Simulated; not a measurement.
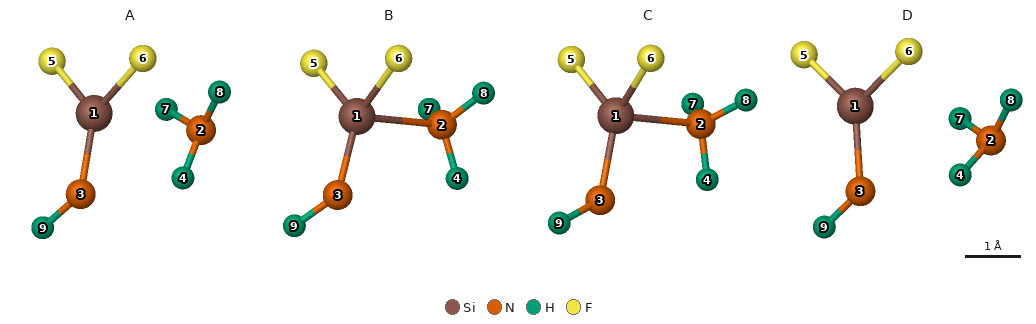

4 geometries from one relaxation of SiN2H4F2, in shuffled order. A ball-and-stick model, seen at a tilt.

The run was meant to prepare an end point of a later path (reaction) calculation, from a guessed geometry; whether the relaxed structure still is that end point isn't judged here.

These are results of RKS PBE0-D4/def2-SVP, not measurements. Settings: no spin polarisation; force threshold 0.03 eV/Å; at most 50 steps.

Q: Put them in the order of the run, from the start to the converged end.

A: D, A, B, C. They are steps 0, 3, 8, 24, at +150.2 kJ/mol, +118.7 kJ/mol, +11.4 kJ/mol relative to the last. After 19 accepted moves (24 points after the start) the energy has fallen by 150.2 kJ/mol. Largest force component: 0.41 eV/Å at the start, 0.0058 eV/Å at the end. The line search rejected the trial steps at points 7, 9, 13, 19, 22 of the run, counted from 0. The atom that moves furthest after the best rigid fit is N2 (0.73 Å). By element the largest moves are N 0.73 Å, H 0.64 Å, F 0.62 Å, Si 0.50 Å. Some distances before and after: Si1–N2 3.107 → 1.920 Å, Si1–F5 1.601 → 1.630 Å, Si1–N3 1.580 → 1.590 Å, N3–H9 1.016 → 1.011 Å. New bonds form, among them: Si1–N2 (3.11 → 1.92 Å). Bond angles that change, for instance: N3–Si1–F5 134.3° → 127.5°, N3–Si1–F6 120.9° → 127.4°, Si1–N3–H9 122.7° → 127.6°. Among other motions, groups turn about Si1–N3 by about 85°.

Limits of the set-up: the start holds two separate molecules, 2.3 Å apart at their closest, whose relative position is a soft coordinate.

Time and hardware: the PBE0-D4/def2-SVP relaxation behind this (9 atoms in its input) took 46 s on 2 threads of Intel Xeon Platinum 8375C (Ice Lake), with a peak memory of 0.21 GiB. The command was `dft run input.yaml --threads 2 --pin off --max-ram 3072MiB --backend cpu --events-out ev --progress --plain --runs-dir out`. The host was shared, and the program was a development build.
